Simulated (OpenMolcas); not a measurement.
**Run report: AlO, single-point calculation (part 1 of 2)**

The run: single-point calculation of AlO (oxoaluminum), multiplicity 2, SMILES [O]=[Al]. Method and program: HF/ANO-R0, ROHF, sfX2C (OpenMolcas 26.06).

The geometry comes from this level: PBE0-D4/def2-TZVP.

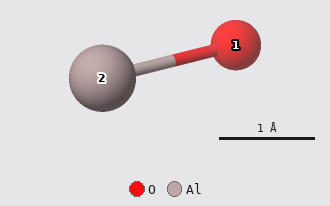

**Figure 1.** The input geometry (ball-and-stick view, seen at a tilt; atoms are numbered from 1 in the order of the input). Sticks mark near contacts.

Input file
```
>>> EXPORT MOLCAS_PRINT=2

&GATEWAY
  Coord=struct.xyz
  Basis=ANO-R0
  Group=NoSym

&SEWARD

&SCF
  UHF
  Spin=2
  PrOrbitals=0

&RASSCF
  FileOrb=$Project.UnaOrb
  Spin=2
  Nactel=1 0 0
  Inactive=10
  Ras2=1
  OutOrbitals=Canonical
  OrbListing=Nothing
```

File struct.xyz
```
2

O      0.000000     0.000000    -0.024920
Al     0.000000     0.000000     1.594970
```

Run on 1 thread of Arm Neoverse V2, 24 GiB of memory available, shared host.

Command:
```bash
export MOLCAS_MEM=1860
pymolcas step1.input > step1.log
```

What the program printed
```
--- Start Module: gateway ---

                                              &GATEWAY

                       available to each process: 1.9 GB of memory, 1 thread

++    Symmetry information:
      ---------------------

                    Character Table for C1

                             E
                    a        1  x, y, xy, Rz, z, xz, Ry, yz, Rx, I
--

++    Basis set information:
      ----------------------

      Basis set label: O.ANO-R...2S1P.

      Electronic valence basis set:
      ------------------
      Associated Effective Charge   8.000000 au
      Associated Actual Charge      8.000000 au
      Nuclear Model: Finite nucleus - Gaussian distribution
        Gaussian exponent, Xi/bohr**(-2):  5.86314E+08

      Shell  nPrim  nBasis  Cartesian Spherical Contaminant
         s      13       2        X
         p       8       1        X

      Basis set label: AL.ANO-R...3S2P.

      Electronic valence basis set:
      ------------------
      Associated Effective Charge  13.000000 au
      Associated Actual Charge     13.000000 au
      Nuclear Model: Finite nucleus - Gaussian distribution
        Gaussian exponent, Xi/bohr**(-2):  4.43360E+08

      Shell  nPrim  nBasis  Cartesian Spherical Contaminant
         s      16       3        X
         p      11       2        X
--

++    Molecular structure info:
      -------------------------

                    ************************************************
                    **** Cartesian Coordinates / bohr, angstrom ****
                    ************************************************

     Center  Label                x              y              z                     x              y              z
        1      O1               0.000000       0.000000      -0.047092              0.000000       0.000000      -0.024920
        2      AL2              0.000000       0.000000       3.014056              0.000000       0.000000       1.594970
--

            Nuclear Potential Energy             33.97417720 au

--- Stop Module: gateway /rc=_RC_ALL_IS_WELL_ ---

--- Start Module: seward ---

                                              &SEWARD

                       available to each process: 1.9 GB of memory, 1 thread

               SEWARD will generate:
                  Multipole Moment integrals up to order  2
                  Kinetic Energy integrals
                  Nuclear Attraction integrals (finite nuclei - Gaussian type)
                  One-Electron Hamiltonian integrals
                  Velocity integrals
                  Relativistic X2C integrals
                  Orbital angular momentum around (  0.0000   0.0000   1.8748 )
                  Velocity quadrupole around (  0.0000   0.0000   1.8748 )
                  Atomic mean-field integrals
                  Two-Electron Repulsion integrals

                   Integrals are discarded if absolute value <: 1.00E-14
                   Integral cutoff threshold is set to       <: 1.00E-16

            Nuclear Potential Energy             33.97417720 au

      Basis set specifications :
      Symmetry species         a
      Basis functions           14

--- Stop Module: seward /rc=_RC_ALL_IS_WELL_ ---

--- Start Module: scf ---

                                                &SCF

                       available to each process: 1.9 GB of memory, 1 thread

++    Input section:
      --------------

      Header of the integral files:

      Cartesian coordinates in angstrom:
      -----------------------------------------------------
      No.  Label        X            Y            Z
      -----------------------------------------------------
       1   O1         0.00000000   0.00000000  -0.02492000
       2   AL2        0.00000000   0.00000000   1.59497000
      -----------------------------------------------------
      Nuclear repulsion energy =   33.97417720
--

++    Orbital specifications:
      -----------------------

      Symmetry species               1
                                     a
      Frozen orbitals                0
      Occupied orbitals alpha       11
      Occupied orbitals beta        10
      Secondary orbitals alpha       3
      Secondary orbitals beta        4
      Deleted orbitals               0
      Total number of orbitals      14
      Number of basis functions     14
--

      Molecular charge                           0.000

++    Optimization specifications:
      ----------------------------

      SCF Algorithm: Conventional USCF
      D(i)-D(i-1) density differences are used
      Number of density matrices in core                 5
      Maximum number of NDDO SCF iterations            400
      Maximum number of HF SCF iterations              400
      Threshold for SCF energy change             1.00E-09
      Threshold for density matrix                1.00E-04
      Threshold for Fock matrix                   1.50E-04
      Threshold for linear dependence             1.00E-09
      Threshold at which DIIS is turned on        1.50E-01
      Maximum depth in the DIIS procedure                5
      Maximum depth in the BFGS Hessian update          30
      Threshold at which QNR/C2DIIS is turned on  7.50E-02
      Threshold for Norm(delta) (QNR/C2DIIS)      1.00E-03
      All orbitals punched on: UHFORB
--

      Input vectors read from INPORB
      Orbital file label: *Guess orbitals

++ Convergence information
                               UHF SCF        iterations: Energy and convergence statistics

Iter     Tot. SCF        One-elec.       Two-elec.     Energy      Max Dij or  Max Fij      DNorm      TNorm      AccCon     Time
         Energy          Energy          Energy        Change      Delta Norm                                                in Sec.
   1  -316.452346997  -514.685376429   164.258852237   0.00E+00    9.50E-01*   2.55E-01*    6.51E+00   5.59E+01   None         0.
   2  -313.915501861  -495.831644197   147.941965141   2.54E+00*   5.27E-01*   1.42E-01*    4.46E+00   5.37E+01   EDIIS        0.
   3  -316.872238900  -506.568613955   155.722197859  -2.96E+00*   2.94E-01*   1.15E-01*    2.21E+00   5.48E+01   EDIIS        0.
   4  -316.973191687  -511.619931077   160.672562195  -1.01E-01*   1.84E-01*   7.41E-02*    8.93E-01   5.54E+01   EDIIS        0.
   5  -317.047627034  -509.173448311   158.151644082  -7.44E-02*   1.43E-01*   3.81E-02*    4.11E-01   5.51E+01   EDIIS        0.
   6  -317.049300572  -510.409565424   159.386087657  -1.67E-03*   1.27E-01*   2.96E-02*    4.18E-01   5.53E+01   c2DIIS       0.
   7  -317.061727365  -509.703847158   158.667942597  -1.24E-02*   1.31E-01*   9.42E-03*    2.07E-01   5.52E+01   c2DIIS       0.
   8  -317.064007287  -509.715706876   158.677522394  -2.28E-03*   1.34E-01*   7.41E-03*    2.08E-01   5.52E+01   c2DIIS       0.
   9  -317.065788131  -509.723735445   158.683770119  -1.78E-03*   4.24E-02*   1.13E-01*    2.10E-01   5.52E+01   c2DIIS       0.
  10  -317.088551322  -509.517337430   158.454608913  -2.28E-02*   1.69E-01*   2.39E-02*    4.08E-01   5.52E+01   QNRc2DIIS    0.
  11  -317.091548705  -510.027381422   158.961655522  -3.00E-03*   9.08E-02*   2.34E-02*    2.40E-01   5.53E+01   QNRc2DIIS    0.
  12  -317.093405688  -509.857963233   158.790380350  -1.86E-03*   6.44E-02*   9.07E-03*    1.29E-01   5.52E+01   QNRc2DIIS    0.
  13  -317.093789742  -509.798885856   158.730918919  -3.84E-04*   4.43E-02*   3.30E-03*    9.47E-02   5.52E+01   QNRc2DIIS    0.
  14  -317.093905889  -509.795099354   158.727016270  -1.16E-04*   4.40E-03*   5.22E-04*    7.38E-02   5.52E+01   QNRc2DIIS    0.
  15  -317.093908359  -509.797408305   158.729322752  -2.47E-06*   5.33E-03*   3.03E-04*    6.67E-03   5.52E+01   QNRc2DIIS    0.
  16  -317.093910201  -509.797859489   158.729772093  -1.84E-06*   3.67E-03*   1.63E-04*    7.73E-03   5.52E+01   QNRc2DIIS    0.
  17  -317.093910811  -509.795063525   158.726975518  -6.10E-07*   9.17E-04    9.52E-05     4.93E-03   5.52E+01   QNRc2DIIS    0.
  18  -317.093910866  -509.794671261   158.726583199  -5.52E-08*   2.13E-04    2.69E-05     1.45E-03   5.52E+01   QNRc2DIIS    0.
  19  -317.093910872  -509.794788844   158.726700778  -5.38E-09*   5.79E-05    9.20E-06     3.78E-04   5.52E+01   QNRc2DIIS    0.
  20  -317.093910872  -509.794800069   158.726712002  -4.21E-10    1.07E-05    3.02E-06     1.07E-04   5.52E+01   QNRc2DIIS    0.

       Convergence after  20 Iterations
--

 *****************************************************************************************************************************
 *                                             SCF/KS-DFT Program, Final results                                             *
 *                                                       Final Results                                                       *
 *****************************************************************************************************************************

::    Total SCF energy                               -317.0939108720
      One-electron energy                            -509.7948000688
      Two-electron energy                             158.7267120017
      Nuclear repulsion energy                         33.9741771951
      Kinetic energy (interpolated)                   322.4477350319
      Virial theorem                                    0.9833963040
      Total spin, S(S+1)                                0.8180217375
      Total spin, S                                     0.5334513716
      Max non-diagonal density matrix element           0.0000094428
      Max non-diagonal Fock matrix element              0.0000012829

      No orbitals printed

++    Static properties:
      ------------------

      LoProp Charges per center

                   O1       AL2
      Nuclear      8.0000  13.0000
      Electronic  -8.1430 -12.8570

      Total       -0.1430   0.1430
--

      No orbitals printed

++    Molecular charges:
      ------------------

      Mulliken charges per centre
      ---------------------------

                            O1                      AL2
                     alpha        beta       alpha        beta
      Total        4.7314      3.5714      6.2686      6.4286
      Total              8.3028                 12.6972

      Charge           -0.3028                  0.3028

      Total electronic charge=   21.000000

      Total            charge=   -0.000000
--

++    Static properties:
      ------------------

      LoProp Charges per center

                   O1       AL2
      Nuclear      8.0000  13.0000
      Electronic  -8.1430 -12.8570

      Total       -0.1430   0.1430
--

++    Natural Bond Order analysis
      ---------------------------
      Based on LoProp computed density
      -------------------------------------------------------------------------------------
      Atom A       Atom B       Bond Order
      -------------------------------------------------------------------------------------
      NBO located      0.999 non-bonded electrons on atom O1
      NBO located      0.939 non-bonded electrons on atom O1
      NBO located      0.908 non-bonded electrons on atom O1
      NBO located      0.908 non-bonded electrons on atom O1
      NBO located      1.000 non-bonded electrons on atom AL2
      NBO located      0.996 non-bonded electrons on atom AL2
      NBO located      0.997 non-bonded electrons on atom AL2
      NBO located      1.000 non-bonded electrons on atom AL2
      NBO located      1.000 non-bonded electrons on atom AL2
      The remaining    2.020 electrons are to be considered as diffuse
--

++    Molecular orbitals:
      -------------------

      Title: Natural orbitals

      Molecular orbitals for symmetry species 1: a

          Orbital            1         2         3         4         5         6         7         8         9        10
          Energy          -58.5942  -20.3214   -4.9160   -3.2050   -3.2023   -3.2023   -1.1371   -0.4294   -0.4374   -0.4374
          Occ. No.          2.0000    2.0000    2.0000    2.0000    2.0000    2.0000    2.0000    1.9934    1.9866    1.9866
```
